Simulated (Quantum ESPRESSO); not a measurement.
# Band-structure run, with input and output: IrRu (part 1 of 3)

The run: band-structure run of IrRu (P4/mmm, 2 atoms in the cell). Method and program: Kohn-Sham DFT of a periodic cell, PBEsol, PseudoDojo 0.4.1 SR PBE standard (Quantum ESPRESSO 7.5).

The structure was made by swapping elements on the sites of another compound; it need not be a known phase.

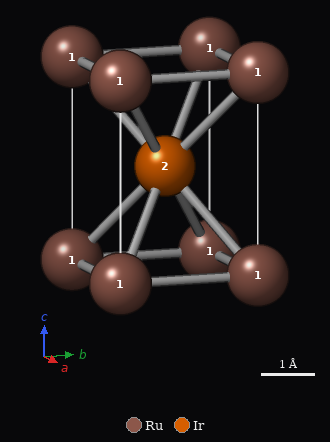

The input geometry (ball-and-stick view of the cell of the calculation, seen slightly off an axis; atoms are numbered from 1 in the order of the input). Near neighbours in the crystal (not all of them lie inside the picture): Ru has 8 Ir at 2.76 Å and 4 Ru at 2.76 Å; Ir has 4 Ir at 2.76 Å and 8 Ru at 2.76 Å.

Input file
```
&CONTROL
  calculation = 'scf'
  prefix = 'pwscf'
  outdir = './tmp'
  pseudo_dir = './pseudo'
  tprnfor = .true.
  tstress = .true.
  disk_io = 'low'
/
&SYSTEM
  ibrav = 0
  celldm(1) = 8
  nat = 2
  ntyp = 2
  ecutwfc = 84
  nbnd = 24
  input_dft = 'pbesol'
  occupations = 'smearing'
  smearing = 'fd'
  degauss = 0.00367493
/
&ELECTRONS
  conv_thr = 4d-10
  electron_maxstep = 120
  mixing_beta = 0.5
/
ATOMIC_SPECIES
Ru   101.0700 Ru.upf
Ir   192.2170 Ir.upf
CELL_PARAMETERS alat
  0.6514089758548   0.0000000000000   0.0000000000000
  0.0000000000000   0.6514089758548   0.0000000000000
  0.0000000000000   0.0000000000000   0.9211792216414
ATOMIC_POSITIONS crystal
Ru     0.0000000000    0.0000000000    0.0000000000
Ir     0.5000000000    0.5000000000    0.5000000000
K_POINTS automatic
10 10 7 0 0 0
```

File bands.in
```
&CONTROL
  calculation = 'bands'
  prefix = 'pwscf'
  outdir = './tmp'
  pseudo_dir = './pseudo'
  disk_io = 'low'
  verbosity = 'high'
/
&SYSTEM
  ibrav = 0
  celldm(1) = 8
  nat = 2
  ntyp = 2
  ecutwfc = 84
  nbnd = 24
  input_dft = 'pbesol'
  occupations = 'smearing'
  smearing = 'fd'
  degauss = 0.00367493
/
&ELECTRONS
  conv_thr = 1d-08
  electron_maxstep = 120
  mixing_beta = 0.5
  diago_full_acc = .true.
  startingwfc = 'random'
/
ATOMIC_SPECIES
Ru   101.0700 Ru.upf
Ir   192.2170 Ir.upf
CELL_PARAMETERS alat
  0.6514089758548   0.0000000000000   0.0000000000000
  0.0000000000000   0.6514089758548   0.0000000000000
  0.0000000000000   0.0000000000000   0.9211792216414
ATOMIC_POSITIONS crystal
Ru     0.0000000000    0.0000000000    0.0000000000
Ir     0.5000000000    0.5000000000    0.5000000000
K_POINTS crystal
60
 0.0000000000  0.0000000000  0.0000000000 1
 0.0000000000  0.0833333333  0.0000000000 1
 0.0000000000  0.1666666667  0.0000000000 1
 0.0000000000  0.2500000000  0.0000000000 1
 0.0000000000  0.3333333333  0.0000000000 1
 0.0000000000  0.4166666667  0.0000000000 1
 0.0000000000  0.5000000000  0.0000000000 1
 0.0833333333  0.5000000000  0.0000000000 1
 0.1666666667  0.5000000000  0.0000000000 1
 0.2500000000  0.5000000000  0.0000000000 1
 0.3333333333  0.5000000000  0.0000000000 1
 0.4166666667  0.5000000000  0.0000000000 1
 0.5000000000  0.5000000000  0.0000000000 1
 0.4444444444  0.4444444444  0.0000000000 1
 0.3888888889  0.3888888889  0.0000000000 1
 0.3333333333  0.3333333333  0.0000000000 1
 0.2777777778  0.2777777778  0.0000000000 1
 0.2222222222  0.2222222222  0.0000000000 1
 0.1666666667  0.1666666667  0.0000000000 1
 0.1111111111  0.1111111111  0.0000000000 1
 0.0555555556  0.0555555556  0.0000000000 1
 0.0000000000  0.0000000000  0.0000000000 1
 0.0000000000  0.0000000000  0.1250000000 1
 0.0000000000  0.0000000000  0.2500000000 1
 0.0000000000  0.0000000000  0.3750000000 1
 0.0000000000  0.0000000000  0.5000000000 1
 0.0000000000  0.0833333333  0.5000000000 1
 0.0000000000  0.1666666667  0.5000000000 1
 0.0000000000  0.2500000000  0.5000000000 1
 0.0000000000  0.3333333333  0.5000000000 1
 0.0000000000  0.4166666667  0.5000000000 1
 0.0000000000  0.5000000000  0.5000000000 1
 0.0714285714  0.5000000000  0.5000000000 1
 0.1428571429  0.5000000000  0.5000000000 1
 0.2142857143  0.5000000000  0.5000000000 1
 0.2857142857  0.5000000000  0.5000000000 1
 0.3571428571  0.5000000000  0.5000000000 1
 0.4285714286  0.5000000000  0.5000000000 1
 0.5000000000  0.5000000000  0.5000000000 1
 0.4500000000  0.4500000000  0.5000000000 1
 0.4000000000  0.4000000000  0.5000000000 1
 0.3500000000  0.3500000000  0.5000000000 1
 0.3000000000  0.3000000000  0.5000000000 1
 0.2500000000  0.2500000000  0.5000000000 1
 0.2000000000  0.2000000000  0.5000000000 1
 0.1500000000  0.1500000000  0.5000000000 1
 0.1000000000  0.1000000000  0.5000000000 1
 0.0500000000  0.0500000000  0.5000000000 1
 0.0000000000  0.0000000000  0.5000000000 1
 0.0000000000  0.5000000000  0.0000000000 1
 0.0000000000  0.5000000000  0.1000000000 1
 0.0000000000  0.5000000000  0.2000000000 1
 0.0000000000  0.5000000000  0.3000000000 1
 0.0000000000  0.5000000000  0.4000000000 1
 0.0000000000  0.5000000000  0.5000000000 1
 0.5000000000  0.5000000000  0.0000000000 1
 0.5000000000  0.5000000000  0.1250000000 1
 0.5000000000  0.5000000000  0.2500000000 1
 0.5000000000  0.5000000000  0.3750000000 1
 0.5000000000  0.5000000000  0.5000000000 1
```

Command:
```bash
OMP_NUM_THREADS=1 pw.x -in pw.in > pw.out
OMP_NUM_THREADS=1 pw.x -in bands.in > bands.out
```

The program's output
```
This program is part of the open-source Quantum ESPRESSO suite
     for quantum simulation of materials; please cite
         "P. Giannozzi et al., J. Phys.:Condens. Matter 21 395502 (2009);
         "P. Giannozzi et al., J. Phys.:Condens. Matter 29 465901 (2017);
         "P. Giannozzi et al., J. Chem. Phys. 152 154105 (2020);
          URL
     in publications or presentations arising from this work. More details at

     IMPORTANT: XC functional enforced from input :
     Exchange-correlation= PBESOL
                           (   1   4  10   8   0   0   0)
     Any further DFT definition will be discarded
     Please, verify this is what you really want

     Message from routine setup:
     using ibrav=0 with symmetry is DISCOURAGED, use correct ibrav instead

     G-vector sticks info
     --------------------
     sticks:   dense  smooth     PW     G-vecs:    dense   smooth      PW
     Sum         725     725    221                20895    20895    3531

     Using Slab Decomposition

     bravais-lattice index     =            0
     lattice parameter (alat)  =       8.0000  a.u.
     unit-cell volume          =     200.1343 (a.u.)^3
     number of atoms/cell      =            2
     number of atomic types    =            2
     number of electrons       =        33.00
     number of Kohn-Sham states=           24
     kinetic-energy cutoff     =      84.0000  Ry
     charge density cutoff     =     336.0000  Ry
     scf convergence threshold =      4.0E-10
     mixing beta               =       0.5000
     number of iterations used =            8  plain     mixing
     Exchange-correlation= PBESOL
                           (   1   4  10   8   0   0   0)

     celldm(1)=   8.000000  celldm(2)=   0.000000  celldm(3)=   0.000000
     celldm(4)=   0.000000  celldm(5)=   0.000000  celldm(6)=   0.000000

     crystal axes: (cart. coord. in units of alat)
               a(1) = (   0.651409   0.000000   0.000000 )
               a(2) = (   0.000000   0.651409   0.000000 )
               a(3) = (   0.000000   0.000000   0.921179 )

     reciprocal axes: (cart. coord. in units 2 pi/alat)
               b(1) = (  1.535134  0.000000  0.000000 )
               b(2) = (  0.000000  1.535134  0.000000 )
               b(3) = (  0.000000  0.000000  1.085565 )

     PseudoPot. # 1 for Ru read from file:
     Ru.upf
     Pseudo is Norm-conserving + core correction, Zval = 16.0
     Generated using ONCVPSP code by D. R. Hamann
     Using radial grid of 1584 points,  6 beta functions with:
                l(1) =   0
                l(2) =   0
                l(3) =   1
                l(4) =   1
                l(5) =   2
                l(6) =   2

     PseudoPot. # 2 for Ir read from file:
     Ir.upf
     Pseudo is Norm-conserving + core correction, Zval = 17.0
     Generated using ONCVPSP code by D. R. Hamann
     Using radial grid of 1310 points,  8 beta functions with:
                l(1) =   0
                l(2) =   0
                l(3) =   1
                l(4) =   1
                l(5) =   2
                l(6) =   2
                l(7) =   3
                l(8) =   3

     atomic species   valence    mass     pseudopotential
     Ru               16.00   101.07000     Ru( 1.00)
     Ir               17.00   192.21700     Ir( 1.00)

     16 Sym. Ops., with inversion, found

   Cartesian axes

     site n.     atom                  positions (alat units)
         1        Ru     tau(   1) = (   0.0000000   0.0000000   0.0000000  )
         2        Ir     tau(   2) = (   0.3257045   0.3257045   0.4605896  )

     number of k points=    84  Fermi-Dirac smearing, width (Ry)=  0.0037
                       cart. coord. in units 2pi/alat
        k(    1) = (   0.0000000   0.0000000   0.0000000), wk =   0.0028571
        k(    2) = (   0.0000000   0.0000000   0.1550807), wk =   0.0057143
        k(    3) = (   0.0000000   0.0000000   0.3101615), wk =   0.0057143
        k(    4) = (   0.0000000   0.0000000   0.4652422), wk =   0.0057143
        k(    5) = (   0.0000000   0.1535134   0.0000000), wk =   0.0114286
        k(    6) = (   0.0000000   0.1535134   0.1550807), wk =   0.0228571
        k(    7) = (   0.0000000   0.1535134   0.3101615), wk =   0.0228571
        k(    8) = (   0.0000000   0.1535134   0.4652422), wk =   0.0228571
        k(    9) = (   0.0000000   0.3070268   0.0000000), wk =   0.0114286
        k(   10) = (   0.0000000   0.3070268   0.1550807), wk =   0.0228571
        k(   11) = (   0.0000000   0.3070268   0.3101615), wk =   0.0228571
        k(   12) = (   0.0000000   0.3070268   0.4652422), wk =   0.0228571
        k(   13) = (   0.0000000   0.4605402   0.0000000), wk =   0.0114286
        k(   14) = (   0.0000000   0.4605402   0.1550807), wk =   0.0228571
        k(   15) = (   0.0000000   0.4605402   0.3101615), wk =   0.0228571
        k(   16) = (   0.0000000   0.4605402   0.4652422), wk =   0.0228571
        k(   17) = (   0.0000000   0.6140536   0.0000000), wk =   0.0114286
        k(   18) = (   0.0000000   0.6140536   0.1550807), wk =   0.0228571
        k(   19) = (   0.0000000   0.6140536   0.3101615), wk =   0.0228571
        k(   20) = (   0.0000000   0.6140536   0.4652422), wk =   0.0228571
        k(   21) = (   0.0000000  -0.7675669   0.0000000), wk =   0.0057143
        k(   22) = (   0.0000000  -0.7675669   0.1550807), wk =   0.0114286
        k(   23) = (   0.0000000  -0.7675669   0.3101615), wk =   0.0114286
        k(   24) = (   0.0000000  -0.7675669   0.4652422), wk =   0.0114286
        k(   25) = (   0.1535134   0.1535134   0.0000000), wk =   0.0114286
        k(   26) = (   0.1535134   0.1535134   0.1550807), wk =   0.0228571
        k(   27) = (   0.1535134   0.1535134   0.3101615), wk =   0.0228571
        k(   28) = (   0.1535134   0.1535134   0.4652422), wk =   0.0228571
        k(   29) = (   0.1535134   0.3070268   0.0000000), wk =   0.0228571
        k(   30) = (   0.1535134   0.3070268   0.1550807), wk =   0.0457143
        k(   31) = (   0.1535134   0.3070268   0.3101615), wk =   0.0457143
        k(   32) = (   0.1535134   0.3070268   0.4652422), wk =   0.0457143
        k(   33) = (   0.1535134   0.4605402   0.0000000), wk =   0.0228571
        k(   34) = (   0.1535134   0.4605402   0.1550807), wk =   0.0457143
        k(   35) = (   0.1535134   0.4605402   0.3101615), wk =   0.0457143
        k(   36) = (   0.1535134   0.4605402   0.4652422), wk =   0.0457143
        k(   37) = (   0.1535134   0.6140536   0.0000000), wk =   0.0228571
        k(   38) = (   0.1535134   0.6140536   0.1550807), wk =   0.0457143
        k(   39) = (   0.1535134   0.6140536   0.3101615), wk =   0.0457143
        k(   40) = (   0.1535134   0.6140536   0.4652422), wk =   0.0457143
        k(   41) = (   0.1535134  -0.7675669   0.0000000), wk =   0.0114286
        k(   42) = (   0.1535134  -0.7675669   0.1550807), wk =   0.0228571
        k(   43) = (   0.1535134  -0.7675669   0.3101615), wk =   0.0228571
        k(   44) = (   0.1535134  -0.7675669   0.4652422), wk =   0.0228571
        k(   45) = (   0.3070268   0.3070268   0.0000000), wk =   0.0114286
        k(   46) = (   0.3070268   0.3070268   0.1550807), wk =   0.0228571
        k(   47) = (   0.3070268   0.3070268   0.3101615), wk =   0.0228571
        k(   48) = (   0.3070268   0.3070268   0.4652422), wk =   0.0228571
        k(   49) = (   0.3070268   0.4605402   0.0000000), wk =   0.0228571
        k(   50) = (   0.3070268   0.4605402   0.1550807), wk =   0.0457143
        k(   51) = (   0.3070268   0.4605402   0.3101615), wk =   0.0457143
        k(   52) = (   0.3070268   0.4605402   0.4652422), wk =   0.0457143
        k(   53) = (   0.3070268   0.6140536   0.0000000), wk =   0.0228571
        k(   54) = (   0.3070268   0.6140536   0.1550807), wk =   0.0457143
        k(   55) = (   0.3070268   0.6140536   0.3101615), wk =   0.0457143
        k(   56) = (   0.3070268   0.6140536   0.4652422), wk =   0.0457143
        k(   57) = (   0.3070268  -0.7675669   0.0000000), wk =   0.0114286
        k(   58) = (   0.3070268  -0.7675669   0.1550807), wk =   0.0228571
        k(   59) = (   0.3070268  -0.7675669   0.3101615), wk =   0.0228571
        k(   60) = (   0.3070268  -0.7675669   0.4652422), wk =   0.0228571
        k(   61) = (   0.4605402   0.4605402   0.0000000), wk =   0.0114286
        k(   62) = (   0.4605402   0.4605402   0.1550807), wk =   0.0228571
        k(   63) = (   0.4605402   0.4605402   0.3101615), wk =   0.0228571
        k(   64) = (   0.4605402   0.4605402   0.4652422), wk =   0.0228571
        k(   65) = (   0.4605402   0.6140536   0.0000000), wk =   0.0228571
        k(   66) = (   0.4605402   0.6140536   0.1550807), wk =   0.0457143
        k(   67) = (   0.4605402   0.6140536   0.3101615), wk =   0.0457143
        k(   68) = (   0.4605402   0.6140536   0.4652422), wk =   0.0457143
        k(   69) = (   0.4605402  -0.7675669   0.0000000), wk =   0.0114286
        k(   70) = (   0.4605402  -0.7675669   0.1550807), wk =   0.0228571
        k(   71) = (   0.4605402  -0.7675669   0.3101615), wk =   0.0228571
        k(   72) = (   0.4605402  -0.7675669   0.4652422), wk =   0.0228571
        k(   73) = (   0.6140536   0.6140536   0.0000000), wk =   0.0114286
        k(   74) = (   0.6140536   0.6140536   0.1550807), wk =   0.0228571
        k(   75) = (   0.6140536   0.6140536   0.3101615), wk =   0.0228571
        k(   76) = (   0.6140536   0.6140536   0.4652422), wk =   0.0228571
        k(   77) = (   0.6140536  -0.7675669   0.0000000), wk =   0.0114286
        k(   78) = (   0.6140536  -0.7675669   0.1550807), wk =   0.0228571
        k(   79) = (   0.6140536  -0.7675669   0.3101615), wk =   0.0228571
        k(   80) = (   0.6140536  -0.7675669   0.4652422), wk =   0.0228571
        k(   81) = (  -0.7675669  -0.7675669   0.0000000), wk =   0.0028571
        k(   82) = (  -0.7675669  -0.7675669   0.1550807), wk =   0.0057143
        k(   83) = (  -0.7675669  -0.7675669   0.3101615), wk =   0.0057143
        k(   84) = (  -0.7675669  -0.7675669   0.4652422), wk =   0.0057143

     Dense  grid:    20895 G-vectors     FFT dimensions: (  32,  32,  45)

     Initial potential from superposition of free atoms

     starting charge      32.9991, renormalised to      33.0000
     Starting wfcs are   20 randomized atomic wfcs +    4 random wfcs

     Self-consistent Calculation

     iteration #  1     ecut=    84.00 Ry     beta= 0.50
     Davidson diagonalization with overlap
     ethr =  1.00E-02,  avg # of iterations =  3.9

     total energy              =    -431.57602455 Ry
     estimated scf accuracy    <       0.67665423 Ry

     iteration #  2     ecut=    84.00 Ry     beta= 0.50
     Davidson diagonalization with overlap
     ethr =  2.05E-03,  avg # of iterations =  2.1

     total energy              =    -431.31910728 Ry
     estimated scf accuracy    <       6.16702337 Ry
```

Run time: the PBEsol band structure behind this (2 atoms in its input) lasted 88 s of wall time on one thread of Intel Xeon at 2.7 GHz. The host was shared with other jobs, which can slow a run.
